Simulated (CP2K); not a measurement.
# HfO2 (SMILES [O]=[Hf]=[O]) at PM6

Aim: the energy difference between two shapes of HfO2 at PM6, from 2 runs. 

The calculation is run with CP2K 2026.2.

3 further runs of the same task are left out: 3 set aside as unsound or not needed.

## 1. The molecule

HfO2: 3 atoms, total charge 0, spin state singlet. SMILES: `[O]=[Hf]=[O]`. The shape comes from GFN2-xTB, which is rough for such elements, and wasn't checked as a minimum.

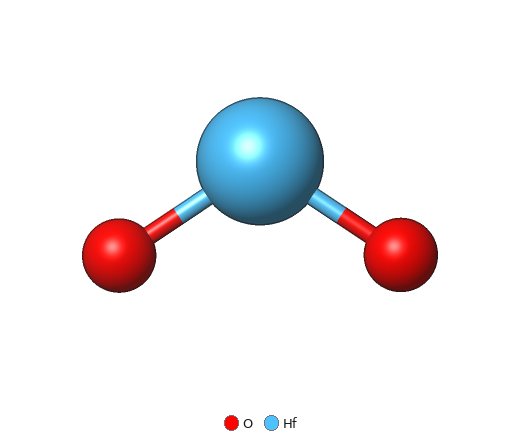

Viewed from a chosen angle; oxygen red, hafnium blue.

## 2. Energy and gradient at PM6

molecule.xyz reads:

```xyz
3

O      0.694500     1.285540     0.417580
Hf     0.334160    -0.459960     0.337050
O     -1.028660    -0.825580    -0.754630
```

qs.inp reads:

```
&GLOBAL
  PROJECT qs
  RUN_TYPE ENERGY_FORCE
  PRINT_LEVEL MEDIUM
&END

&FORCE_EVAL
  METHOD Quickstep
  &DFT
    &QS
      METHOD PM6
      EPS_DEFAULT 1.0E-10
      &SE
        &COULOMB
          CUTOFF [angstrom] 50
          RC_RANGE [angstrom] 0
        &END
        &EXCHANGE
          CUTOFF [angstrom] 50
          RC_RANGE [angstrom] 0
        &END
      &END
    &END
    &POISSON
      PERIODIC NONE
      POISSON_SOLVER ANALYTIC
    &END
    &SCF
      SCF_GUESS ATOMIC
      EPS_SCF 1.0E-07
      MAX_SCF 80
      ADDED_MOS 8
      &DIAGONALIZATION
        ALGORITHM STANDARD
      &END
      &MIXING
        METHOD DIRECT_P_MIXING
        ALPHA 0.4
      &END
      &SMEAR ON
        METHOD FERMI_DIRAC
        ELECTRONIC_TEMPERATURE [K] 300
      &END
    &END
    ! extra output
    &PRINT
      &MOMENTS
        PERIODIC F
        REFERENCE COM
        MAX_MOMENT 1
      &END
      &MO ON
        ENERGIES T
        OCCUPATION_NUMBERS T
        NDIGITS 6
        &EACH
          QS_SCF 0
        &END
        ADD_LAST NUMERIC
      &END
      &HIRSHFELD OFF
      &END
    &END
  &END
  &SUBSYS
    ! vacuum box
    &CELL
      ABC 9.7 10.1 9.2
      PERIODIC NONE
    &END
    &TOPOLOGY
      COORD_FILE_NAME molecule.xyz
      COORD_FILE_FORMAT XYZ
      &CENTER_COORDINATES
      &END
    &END
  &END
  ! extra output
  &PRINT
    &FORCES ON
    &END
  &END
&END
```

The run is started by

```bash
$ OMP_NUM_THREADS=1 cp2k.psmp -i qs.inp > qs.out 2>&1
```

The program printed:

```text
CP2K| version string:                                       CP2K version 2026.2
[...]
 GLOBAL| Method name                                                        CP2K
[...]
 GLOBAL| Run type                                                   ENERGY_FORCE
[...]
                             - Atoms:                                          3
[...]
                             - Spherical basis functions:                     17
[...]
 Number of electrons:                                                         16
[...]
     1 P_Mix/Diag. 0.40E+00    0.0     1.17179370       -21.1605485256 -2.12E+01
[...]
    18 DIIS/Diag.  0.44E-07    0.0     0.00000008       -23.9311076680 -2.84E-14
  *** SCF run converged in    18 steps ***
  Core-core repulsion energy [eV]:                            401.37294183049630
  Core Hamiltonian energy [eV]:                             -1070.64920068997367
  Two-electron integral energy [eV]:                           36.15540398503781
  Electronic energy [eV]:                                   -1052.57149869745490
  Electronic entropic energy:                                  -0.00000000000000
  Fermi energy:                                                -0.17277002613685
  Total energy [eV]:                                         -651.19855686695860
  Atomic reference energy [eV]:                               646.86584875835285
  Heat of formation [kcal/mol]:                               -99.91463049637532
[...]
 SE_DIPOLE| Moment [Debye]         -2.06244078       2.83937406      -2.08034022
 SE_DIPOLE| Derivative [a.u.]       0.00000000       0.00000000       0.00000000
 ENERGY| Total FORCE_EVAL ( QS ) energy [hartree]            -23.931107668015883
 FORCES| Atomic forces [hartree/bohr]
 FORCES|   Atom     x               y               z               |f|
 FORCES|      1 -2.11614662E-02 -6.70583685E-02 -9.20362664E-03   7.09178340E-02
 FORCES|      2 -3.15787573E-02  4.35362550E-02 -3.18605970E-02   6.25117673E-02
 FORCES|      3  5.27402235E-02  2.35221135E-02  4.10642237E-02   7.08596603E-02
 FORCES| Sum    -1.66533454E-16 -1.66533454E-16  5.55111512E-17
 FORCES| Total atomic force                                       2.41967498E-16
[...]
```

It took 0.28 s on 1 thread of Arm Neoverse V1, shared host.

## 3. The distorted shape, same level

molecule.xyz reads:

```xyz
3

O      0.872161     1.273633     0.352536
Hf     0.408174    -0.444942     0.303911
O     -1.025909    -0.855863    -0.785820
```

molecule.inp reads:

```
&GLOBAL
  PROJECT_NAME molecule
  RUN_TYPE ENERGY_FORCE
  PRINT_LEVEL MEDIUM
&END GLOBAL

&FORCE_EVAL
  METHOD QS
  &DFT
    # Quickstep
    &QS
      METHOD PM6
      EPS_DEFAULT 1.0E-10
      &SE
        &COULOMB
          CUTOFF [angstrom] 50
          RC_RANGE [angstrom] 0
        &END COULOMB
        &EXCHANGE
          CUTOFF [angstrom] 50
          RC_RANGE [angstrom] 0
        &END EXCHANGE
      &END SE
    &END QS
    &POISSON
      PERIODIC NONE
      POISSON_SOLVER ANALYTIC
    &END POISSON
    # self-consistent field
    &SCF
      SCF_GUESS ATOMIC
      EPS_SCF 1.0E-07
      MAX_SCF 80
      ADDED_MOS 8
      &DIAGONALIZATION
        ALGORITHM STANDARD
      &END DIAGONALIZATION
      &MIXING
        METHOD DIRECT_P_MIXING
        ALPHA 0.4
      &END MIXING
      &SMEAR ON
        METHOD FERMI_DIRAC
        ELECTRONIC_TEMPERATURE [K] 300
      &END SMEAR
    &END SCF
    &PRINT
      &MOMENTS
        PERIODIC F
        REFERENCE COM
        MAX_MOMENT 1
      &END MOMENTS
      &MO ON
        ENERGIES T
        OCCUPATION_NUMBERS T
        NDIGITS 6
        &EACH
          QS_SCF 0
        &END EACH
        ADD_LAST NUMERIC
      &END MO
      &HIRSHFELD OFF
      &END HIRSHFELD
    &END PRINT
  &END DFT
  # structure
  &SUBSYS
    &CELL
      ABC 9.9 10.1 9.1
      PERIODIC NONE
    &END CELL
    &TOPOLOGY
      COORD_FILE_NAME molecule.xyz
      COORD_FILE_FORMAT XYZ
      &CENTER_COORDINATES
      &END CENTER_COORDINATES
    &END TOPOLOGY
  &END SUBSYS
  &PRINT
    &FORCES ON
    &END FORCES
  &END PRINT
&END FORCE_EVAL
```

The run is started by

```bash
$ OMP_NUM_THREADS=1 cp2k.psmp -i molecule.inp -o molecule.out
```

The program printed:

```text
CP2K| version string:                                       CP2K version 2026.2
[...]
 GLOBAL| Method name                                                        CP2K
[...]
 GLOBAL| Run type                                                   ENERGY_FORCE
[...]
                             - Atoms:                                          3
[...]
                             - Spherical basis functions:                     17
[...]
 Number of electrons:                                                         16
[...]
     1 P_Mix/Diag. 0.40E+00    0.0     1.18013725       -21.2082760539 -2.12E+01
[...]
    21 DIIS/Diag.  0.34E-07    0.0     0.00000009       -23.9187667362 -1.14E-13
  *** SCF run converged in    21 steps ***
  Core-core repulsion energy [eV]:                            394.27659243216618
  Core Hamiltonian energy [eV]:                             -1069.98349345721840
  Two-electron integral energy [eV]:                           49.68831598203997
  Electronic energy [eV]:                                   -1045.13933546619865
  Electronic entropic energy:                                  -0.00000000000000
  Fermi energy:                                                -0.17577595987557
  Total energy [eV]:                                         -650.86274303403229
  Atomic reference energy [eV]:                               646.86584875835285
  Heat of formation [kcal/mol]:                               -92.17057892600459
[...]
 SE_DIPOLE| Moment [Debye]         -2.19451873       2.63064688      -2.29237950
 SE_DIPOLE| Derivative [a.u.]       0.00000000       0.00000000       0.00000000
 ENERGY| Total FORCE_EVAL ( QS ) energy [hartree]            -23.918766736195021
 FORCES| Atomic forces [hartree/bohr]
 FORCES|   Atom     x               y               z               |f|
 FORCES|      1 -2.92994903E-02 -6.75425912E-02 -1.09261417E-02   7.44301171E-02
 FORCES|      2 -5.13550072E-02  3.11729289E-02 -4.78199742E-02   7.67843617E-02
 FORCES|      3  8.06544975E-02  3.63696622E-02  5.87461159E-02   1.06202667E-01
 FORCES| Sum     2.77555756E-17  0.00000000E+00  0.00000000E+00
 FORCES| Total atomic force                                       2.77555756E-17
[...]
```

It took 0.28 s on 1 thread of Arm Neoverse V1, shared host.

## 4. Outcome

Level: PM6.

```
                                                  quantity           value
                                 first shape: total energy    -23.93111 Eh
                                first shape: dipole moment          4.08 D
                                  first shape: HOMO energy       -10.57 eV
                                  first shape: LUMO energy        -3.81 eV
                                first shape: HOMO–LUMO gap         6.76 eV
    first shape: heat of formation at this unrelaxed shape  -99.9 kcal/mol
                     first shape: largest force on an atom      3.647 eV/Å
                             distorted shape: total energy    -23.91877 Eh
                            distorted shape: dipole moment          4.12 D
                              distorted shape: HOMO energy       -10.48 eV
                              distorted shape: LUMO energy        -3.89 eV
                            distorted shape: HOMO–LUMO gap         6.59 eV
distorted shape: heat of formation at this unrelaxed shape  -92.2 kcal/mol
                 distorted shape: largest force on an atom      5.461 eV/Å
                    energy change with the atoms displaced        0.336 eV
```

In words: With the atoms displaced the energy rises by 0.34 eV (7.7 kcal/mol). The first shape isn't relaxed at this level, so the change isn't measured from a minimum. The largest force (first shape) is 3.65 eV/Å: the shape isn't a stationary point for this species at this level.
